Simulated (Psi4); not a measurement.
# CH6Si (methylsilane): B3LYP/pcseg-3 (density fitting, sweep point 4)

What is the vertical ionisation energy of CH6Si (methylsilane) at B3LYP/pcseg-3 (density fitting, sweep point 4)? 

The results are computed with Psi4 1.11.

### 1 Starting point

CH6Si: 8 atoms, total charge 0, spin state singlet. SMILES: `C[SiH3]`. Geometry: relaxed at PBE0-D4/def2-TZVP.

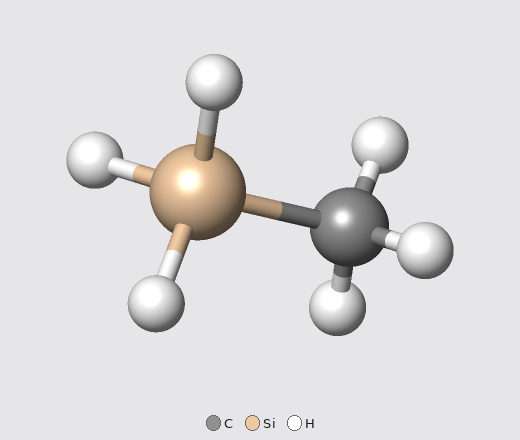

Viewed from a chosen angle; carbon grey, silicon light orange, hydrogen white.

### 2 The energy at B3LYP/pcseg-3 (density fitting, sweep point 4)

job.inp reads:

```
memory 1.6 GB

molecule m {
  0 1
  C     -0.181500     0.239740    -0.940300
  Si     0.162420    -0.214550     0.841500
  H     -1.240470     0.112510    -1.175580
  H      0.395470    -0.391420    -1.619800
  H      0.086600     1.280720    -1.133860
  H     -0.624960     0.646220     1.765390
  H      1.605560    -0.040010     1.159870
  H     -0.203110    -1.633210     1.102780
  symmetry c1
}

set basis pcseg-3
set reference rks
set puream true
set scf_type df
set dft_radial_points 99
set dft_spherical_points 590

result, w = energy('b3lyp', return_wfn=True)
print_variables()
```

Command:

```console
$ psi4 -n 1 job.inp job.out
```

job.out:

```text
[...]
  Running in c1 symmetry.
[...]
  Nuclear repulsion =   62.848655984179004
[...]
  Multiplicity = 1
[...]
  Nalpha       = 13
  Nbeta        = 13
[...]
    Number of basis functions: 322
[...]
   @DF-RKS iter   1:  -330.94885943917524   -2.60772e-01   2.54514e-03 DIIS/ADIIS
[...]
   @DF-RKS iter   7:  -331.27682537038811   -6.09625e-07   3.04759e-07 DIIS
[...]
    Orbital Energies [Eh]
    ---------------------
    Doubly Occupied:
       1A    -66.077066     2A    -10.162259     3A     -5.261085
       4A     -3.618396     5A     -3.618396     6A     -3.617853
       7A     -0.706099     8A     -0.520570     9A     -0.417221
      10A     -0.417219    11A     -0.336813    12A     -0.336813
      13A     -0.330799
[...]
  @DF-RKS Final Energy:  -331.27682537038811
   => Energetics <=
    Nuclear Repulsion Energy =             62.8486559841790040
    One-Electron Energy =                -580.9141331113972910
    Two-Electron Energy =                 209.8811375967237893
    DFT Exchange-Correlation Energy =     -23.0924858398935839
    Empirical Dispersion Energy =           0.0000000000000000
    VV10 Nonlocal Energy =                  0.0000000000000000
    Total Energy =                       -331.2768253703881101
[...]
 Multipole Moments:
 ------------------------------------------------------------------------------------
     Multipole            Electronic (a.u.)      Nuclear  (a.u.)        Total (a.u.)
 ------------------------------------------------------------------------------------
 L = 1.  Multiply by 2.5417464519 to convert [e a0] to [Debye]
 Dipole X            :          0.2136196           -0.2712066           -0.0575871
 Dipole Y            :         -0.2822314            0.3582950            0.0760637
 Dipole Z            :          1.1069668           -1.4052898           -0.2983230
 Magnitude           :                                                    0.3132069
[...]
```

It took 71 s on 1 thread of Intel Xeon at 2.70GHz, shared host; peak memory 1.3 GiB.

### 3 The doublet cation, same level

ch6si.inp reads:

```
memory 1.6 GB

molecule {
  1 2
  C     -0.181500     0.239740    -0.940300
  Si     0.162420    -0.214550     0.841500
  H     -1.240470     0.112510    -1.175580
  H      0.395470    -0.391420    -1.619800
  H      0.086600     1.280720    -1.133860
  H     -0.624960     0.646220     1.765390
  H      1.605560    -0.040010     1.159870
  H     -0.203110    -1.633210     1.102780
  units angstrom
  symmetry c1
}

set {
  basis                pcseg-3
  reference            uks
  puream               true
  scf_type             df
  dft_radial_points    99
  dft_spherical_points 590
  maxiter              100
}

e_tot = energy("b3lyp")
```

Command:

```console
$ psi4 -i ch6si.inp -o ch6si.out -n 1
```

ch6si.out:

```text
[...]
  Running in c1 symmetry.
[...]
  Nuclear repulsion =   62.848655984179004
[...]
  Multiplicity = 2
[...]
  Nalpha       = 13
  Nbeta        = 12
[...]
    Number of basis functions: 322
[...]
   @DF-UKS iter   1:  -330.53846729365659    1.49620e-01   2.45593e-03 ADIIS/DIIS
[...]
   @DF-UKS iter  14:  -330.85168224573164   -5.36080e-07   2.35533e-07 DIIS
[...]
   @S^2 Observed:                7.569972040E-01
[...]
    Orbital Energies [Eh]
    ---------------------
    Alpha Occupied:
       1A    -66.362876     2A    -10.452878     3A     -5.544921
       4A     -3.907346     5A     -3.900060     6A     -3.899871
       7A     -0.988447     8A     -0.789761     9A     -0.681927
      10A     -0.677458    11A     -0.627900    12A     -0.602769
      13A     -0.583701
    Alpha Virtual:
      14A     -0.204059    15A     -0.177918    16A     -0.177683
      17A     -0.161135    18A     -0.130746    19A     -0.129908
      20A     -0.128925    21A     -0.098887    22A     -0.098189
      23A     -0.071162    24A     -0.070200    25A     -0.064666
[...]
  @DF-UKS Final Energy:  -330.85168224573164
   => Energetics <=
    Nuclear Repulsion Energy =             62.8486559841790040
    One-Electron Energy =                -573.8097399710056834
    Two-Electron Energy =                 202.9409349918178975
    DFT Exchange-Correlation Energy =     -22.8315332507228206
    Empirical Dispersion Energy =           0.0000000000000000
    VV10 Nonlocal Energy =                  0.0000000000000000
    Total Energy =                       -330.8516822457315811
[...]
 Multipole Moments:
 ------------------------------------------------------------------------------------
     Multipole            Electronic (a.u.)      Nuclear  (a.u.)        Total (a.u.)
 ------------------------------------------------------------------------------------
 L = 1.  Multiply by 2.5417464519 to convert [e a0] to [Debye]
 Dipole X            :          0.0785282           -0.2712066           -0.1926784
 Dipole Y            :         -0.2916491            0.3582950            0.0666459
 Dipole Z            :          1.0526506           -1.4052898           -0.3526392
 Magnitude           :                                                    0.4073340
[...]
```

Wall time 3.7 min (1 thread of Intel Xeon at 2.70GHz, shared host); peak memory 1.3 GiB.

### 4 Outcome

Level: B3LYP/pcseg-3 (density fitting, sweep point 4).

| quantity | value |
| --- | --- |
| singlet CH6Si: total energy | -331.27683 Eh |
| singlet CH6Si: dipole moment | 0.80 D |
| singlet CH6Si: HOMO energy | -9.00 eV |
| singlet CH6Si: LUMO energy | -0.10 eV |
| singlet CH6Si: HOMO–LUMO gap | 8.90 eV |
| doublet cation: total energy | -330.85168 Eh |
| doublet cation: HOMO energy (highest over α and β) | -15.50 eV |
| doublet cation: LUMO energy (lowest over α and β) | -14.11 eV |
| doublet cation: ⟨S²⟩ | 0.757 |
| vertical ionisation energy (to the doublet cation) | 11.569 eV |

Removing an electron at fixed nuclei costs 11.57 eV (267 kcal/mol). −ε(HOMO) before ionisation, 9.00 eV, is 2.57 eV below this ionisation energy.
